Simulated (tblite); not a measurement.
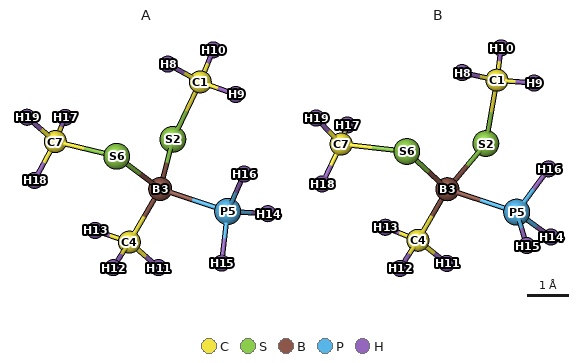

Two geometries of C$_{3}$H$_{12}$BPS$_{2}$, drawn at one scale. One is the start of a relaxation, the other its converged end. A ball-and-stick model, seen face on.

Level of theory: tblite, GFN2-xTB geometry optimisation, gas phase. 

Q: Which geometry has the lower energy?

A: Structure B is the relaxed one. Over 132 geometry steps the energy falls by 12.0 kcal/mol. The atom that moves furthest after the best rigid fit is H15 (0.78 Å). Largest moves by element: H 0.78 Å, S 0.54 Å, C 0.18 Å, B 0.12 Å, P 0.08 Å. Among the contacts that change: S2–P5 3.134 → 2.804 Å, B3–P5 1.895 → 1.964 Å, P5–H14 1.418 → 1.375 Å, P5–H16 1.412 → 1.376 Å. Among the angles between lasting bonds that change: B3–P5–H15 109.6° → 130.4°, S2–B3–P5 110.2° → 91.4°, H15–P5–H16 108.9° → 97.0°. Among other motions, groups turn about C1–S2 by about 30°, B3–P5 by about 30°. Cost: 1.9 s on 1 thread of Arm Neoverse N1 (shared host).
